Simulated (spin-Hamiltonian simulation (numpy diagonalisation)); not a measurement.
# Magnetometry of isolated spins: Cr³⁺

Computed from a spin Hamiltonian for Cr³⁺ in a powder, as isolated centres without exchange between them. Spin S = 3/2; g = 1.9684; D = −1010 MHz. χ is taken as moment over field at 0.5 T.

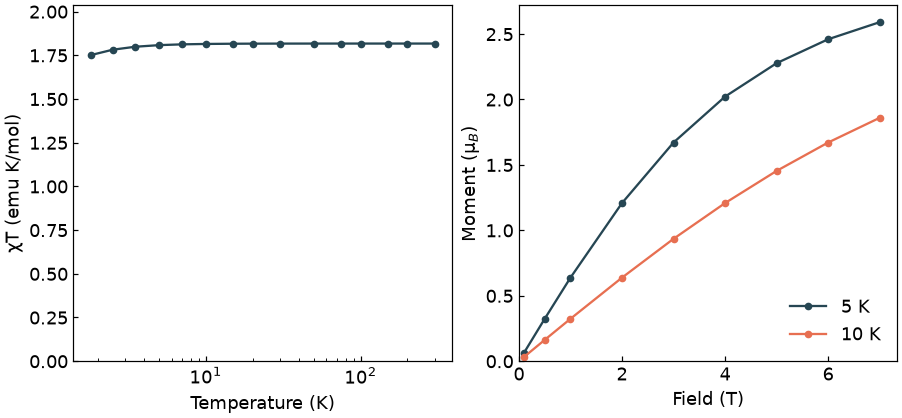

At 300 K χT is 1.817 emu K/mol, an effective moment of 3.81 μ_B. Free spins with S = 3/2 and these g values give the same: N_A μ_B² g² S(S + 1)/3k_B = 1.817. On cooling to 1.8 K it falls by 3.6 %. The field of 0.5 T used here begins to saturate the spins at such temperatures, which accounts for it. At 5 K and 7 T the moment is 2.59 μ_B, short of g S = 2.95 μ_B, as the temperature still disorders the spins.
